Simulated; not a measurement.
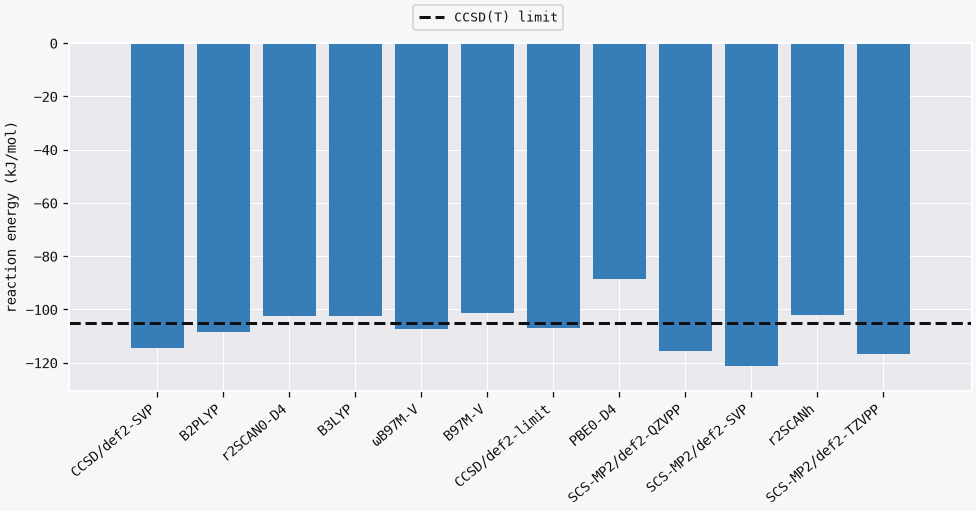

Electronic reaction energy of AlSi₂H₆OCl (O[SiH]([SiH3])[AlH][Cl]) + SiNH₅ (N[SiH3]) → AlSiNH₅Cl ([SiH3][NH][AlH][Cl]) + Si₂H₆O (O[SiH2][SiH3]) (SMILES in brackets) at several levels (functionals in def2-TZVPP unless a basis is named), isolated molecules at PBE0-D4 triple-zeta geometries, minima by their frequencies, no zero-point or thermal terms. The line is frozen-core CCSD(T) at the basis limit (MP2 extrapolated from triple and quadruple zeta, plus CCSD(T) less MP2 in a smaller set). B2PLYP holds a correlation term that converges slowly with the basis, so part of the distance to the limit is basis error. No dispersion term is added to B2PLYP, B3LYP and r2SCANh. The distance of CCSD/def2-SVP, SCS-MP2/def2-QZVPP, SCS-MP2/def2-SVP and SCS-MP2/def2-TZVPP to the limit includes basis error.

What do zero-point energy and temperature add?

Zero-point change −3.5 kJ/mol; at 298.15 K and 1 bar the CCSD(T) limit plus thermal terms gives an enthalpy of reaction of −111.4 and a free energy of −106.9 kJ/mol (harmonic PBE0-D4 modes, ideal gas).

Which level comes closest to the line (CCSD(T) limit), and which misses most?

Closest CCSD/def2-limit (−106.9 kJ/mol), against −105.2 kJ/mol; farthest PBE0-D4 (−88.5 kJ/mol).

Caveats: one conformer of each flexible molecule.
